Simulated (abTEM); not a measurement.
# Electron beams through SiO₂ along [001]

SiO₂, trigonal, space group P3₁21 (No. 152); a = 5.026 Å and c = 5.526 Å. A parallel beam of 200 keV electrons enters along [001]; the intensities behind ever thicker crystals come from a multislice simulation (abTEM), averaged over 3 snapshots of vibrating atoms. Each diffracted beam stands for itself alone; its equivalents by symmetry are as strong.

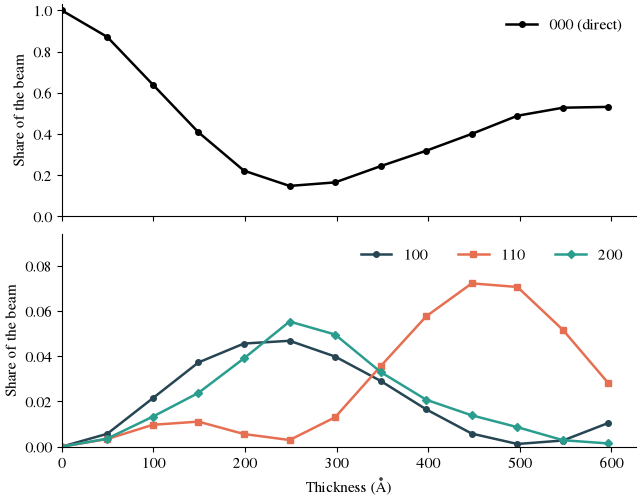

The direct beam falls to 15 % near 249 Å and is back at 53 % near 597 Å. Electrons scatter so strongly that those in the diffracted beams are scattered back again; in thick crystals intensity swings to and fro between the beams. The strongest diffracted beam, 110, reaches 7.2 % at 448 Å. The potential includes the change by bonding. With free atoms instead, the largest difference among the thicknesses shown is on 000 at 547 Å: 48.5 instead of 52.8 %.

Measured cost: 2.3 min on 1 thread of Arm Neoverse V1, shared host (abTEM, diffraction pattern, SiO2).
